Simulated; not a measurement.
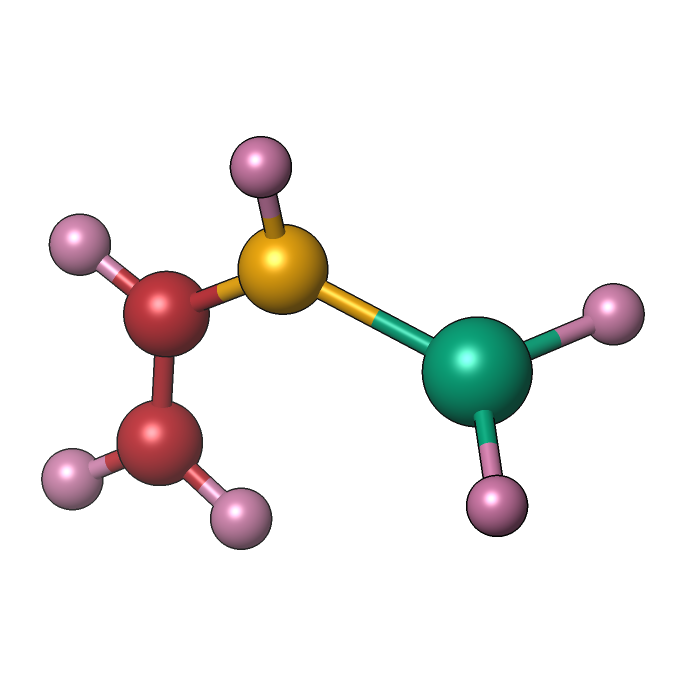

A ball-and-stick model of a molecule. Every bond is drawn as one stick, whatever its order. Colours: carbon red, boron orange, aluminium teal, hydrogen pink.

The computed structure is the end point of a PBE0-D4/def2-TZVP optimisation. No frequency run is at hand to confirm it as a minimum.

Describe the molecule.

It has 10 atoms: 2 carbon, 6 hydrogen, 1 aluminium and 1 boron (C₂H₆AlB). The point group is C1. Coordination: 2 C trigonal planar; 1 B trigonal planar; 1 Al trigonal planar.

The parts below concern this one geometry. Atoms keep their numbers from picture to picture.

Geometry

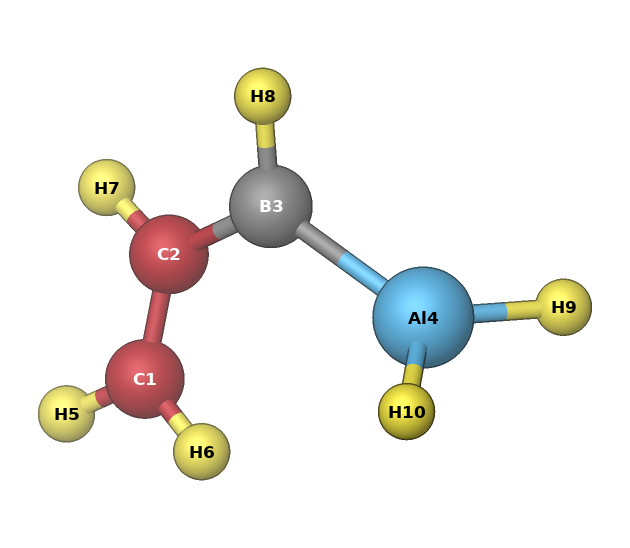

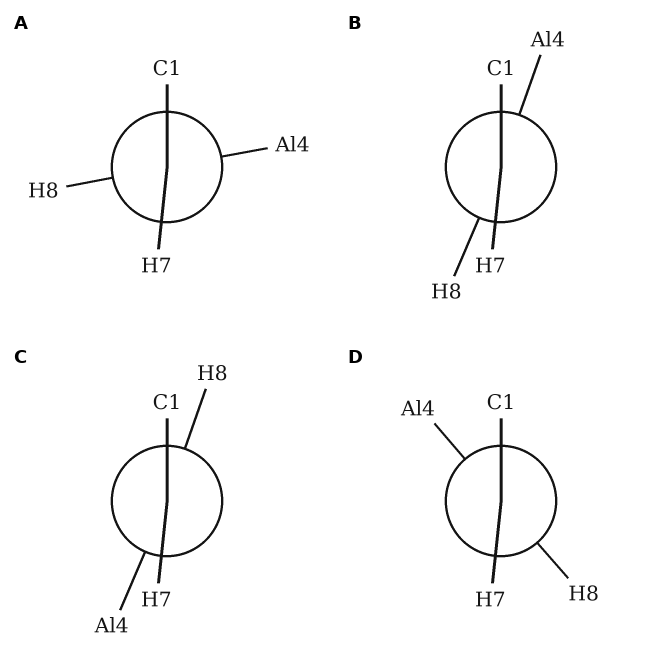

Depth is shown by fading: the farther an atom, the more it takes the colour of the background. Bonds that would overlap in a projection are set slightly apart. No frequency run is at hand to confirm it as a minimum.

Which Newman projection shows the view along C2–B3, with C2 in front?

B. The torsion angle C1–C2–B3–Al4 is 19°, synperiplanar.

Electronic properties

No frequency run is at hand to confirm it as a minimum. Properties computed with RKS PBE0-D4/def2-TZVPP.

Estimate the dispersion correction.

−14.3 kJ/mol.

What is the HOMO energy (Kohn–Sham orbital)?

−7.07 eV.

What is the HOMO–LUMO gap?

4.69 eV.

Charges

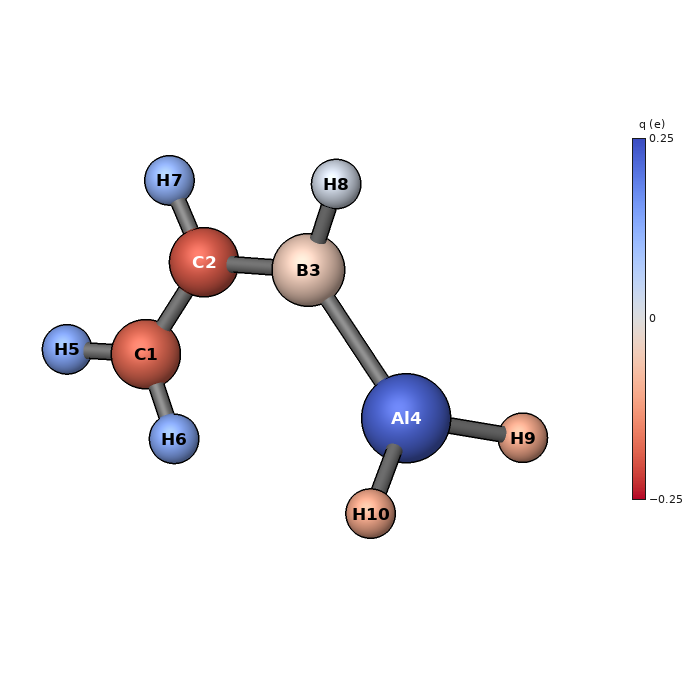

Atoms are coloured by their Mulliken charges. No frequency run is at hand to confirm it as a minimum. Method: RKS PBE0-D4/def2-TZVP.

Give the Mulliken charges atom by atom.

```
atom  value (e)
  C1      −0.18
  C2      −0.19
  B3      −0.05
 Al4       0.22
  H5       0.14
  H6       0.13
  H7       0.11
  H8       0.02
  H9      −0.10
 H10      −0.10
```

Dipole moment

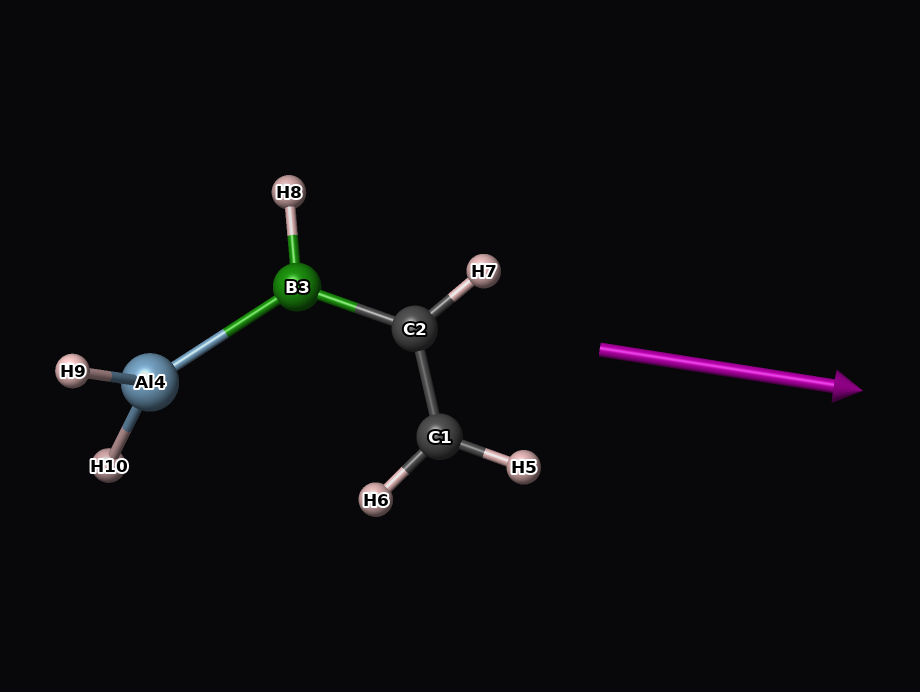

The arrow beside the molecule shows the direction of the dipole moment, from the negative to the positive end (its length means nothing). No frequency run is at hand to confirm it as a minimum. Properties computed with RKS PBE0-D4/def2-TZVP.

Estimate the dipole moment.

1.71 D; it points from the side of H9 to the side of H5 (the outermost atoms at the two ends).

Mulliken values depend strongly on the basis set and can even reverse the polarity of a bond.

Wall-clock times with 10 atoms in the input: PBE0-D4/def2-TZVPP, 2.9 s; PBE0-D4/def2-TZVP, 32 s. They ran on 2 threads of Arm Neoverse V2. Launch command: `dft run in.yaml --threads 2 --pin off --events-out ev --progress --plain --max-ram 4352MiB`. Each time covers all that its run computed. The hosts were shared, and the program was a development build.
